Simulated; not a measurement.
**CHBS (triplet): inputs that go wrong at distance C2–H4 = 3.647 Å**

2 inputs are run for CHBS (triplet) as typed; the log has to tell whether the result can be used and what must change.

The runs use an electronic-structure code, Gaussian basis; the settings change from run to run.

19 further runs of the same task are left out: 2 for a mislabelled method, 13 that didn't finish, 4 set aside as unsound or not needed.

## Step 1: The geometry

The geometry derives from a PBE0/def2-TZVP stationary point (not a proven minimum). One bond is set to the value named and the two fragments are kept rigid.

4 atoms, charge 0, spin multiplicity 3.

Atoms are counted from 1 here; the program's logs count them from 0.

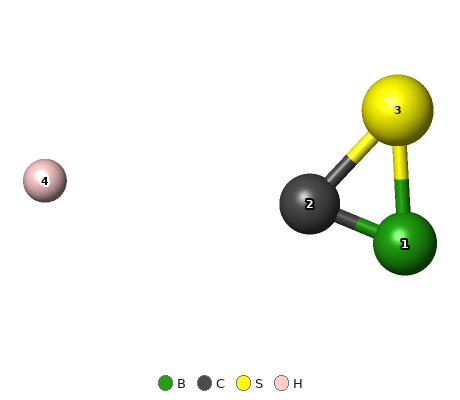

The geometry (boron green, carbon dark grey, sulfur yellow, hydrogen pink); atoms are numbered from 1 in the order of the file.

## Step 2: Attempt 1

The input, in.yaml:

```yaml
crystal:
  periodic: [false, false, false]
  atoms:
    - {symbol: B, position_ang: [0.000000, -0.982288, 0.784858]}
    - {symbol: C, position_ang: [0.000000, 0.414947, 1.006104]}
    - {symbol: S, position_ang: [0.000000, 0.060140, -0.724303]}
    - {symbol: H, position_ang: [0.000000, 3.678108, 2.634720]}
basis:
  gaussian: {orbitals: "6-31G*"}
magnetization: {spin_polarized: false, initial_magnetization: 2}
correlation: {method: ccsd_t, electrons: outside_noble_gas}
multiplicity: 3
```

The run is started by

```console
$ dft run in.yaml --threads 1 --pin off --events-out ev --progress --plain --max-ram 2393MiB
```

The log of the run:

```text
Error: YAML parse error: error: line 12 column 1: unknown field `multiplicity`, expected one of crystal, accuracy, basis, kpoints, hamiltonian, magnetization, projection, total_charge, correlation, batch, efield, external_charges, scf, relax, neb, saddle, md, ramp, phonons, dielectric, real_time, elastic, magnetic_configurations, gw, evaluate, workflow, output, checkpoint, execution
  --> <input>:12:1
   |
10 | magnetization: {spin_polarized: false, initial_magnetization: 2}
11 | correlation: {method: ccsd_t, electrons: outside_noble_gas}
12 | multiplicity: 3
   | ^ unknown field `multiplicity`, expected one of crystal, accuracy, basis, kpoints, hamiltonian, magnetization, projection, total_charge, correlation, batch, efield, external_charges, scf, relax, neb, saddle, md, ramp, phonons, dielectric, real_time, elastic, magnetic_configurations, gw, evaluate, workflow, output, checkpoint, execution
```

Wall time 0.03 s (1 thread of Arm Neoverse V1, shared host).

**Diagnosis.** The run was refused. The input holds a key that the program doesn't read here. Cure: remove it or spell it as the reference does.

## Step 3: Attempt 2

The input, in.yaml:

```yaml
crystal:
  periodic: [false, false, false]
  atoms:
    - {symbol: B, position_ang: [0.000000, -0.982288, 0.784858]}
    - {symbol: C, position_ang: [0.000000, 0.414947, 1.006104]}
    - {symbol: S, position_ang: [0.000000, 0.060140, -0.724303]}
    - {symbol: H, position_ang: [0.000000, 3.678108, 2.634720]}
basis:
  gaussian: {orbitals: STO-3G, fitting: {mean_field: def2-universal-jkfit}}
magnetization: {spin_polarized: false, initial_magnetization: 2}
correlation: {method: sc_nevpt2, electrons: outside_noble_gas, active_space: {window: {electrons: 4, orbitals: 4}, states: [{multiplicity: 3, weights: [1, 1]}], root: 2}}
```

The command is unchanged.

The log of the run:

```text
Error: the active space averages no state 2, counted from zero
```

Wall time 0.03 s (1 thread of Arm Neoverse V1, shared host).

Diagnosis: The run was refused. The root asked for lies beyond the states averaged. Cure: average more states or name a lower root.

## Step 4: How the runs ended

| attempt | level | ended | cause | time |
| --- | --- | --- | --- | --- |
| 1 | CCSD(T) on ROHF/6-31G* | refused | the input holds a key that the program doesn't read here | 0.03 s |
| 2 | NEVPT2(4,4)/STO-3G | refused | the root asked for lies beyond the states averaged | 0.03 s |

2 refused.
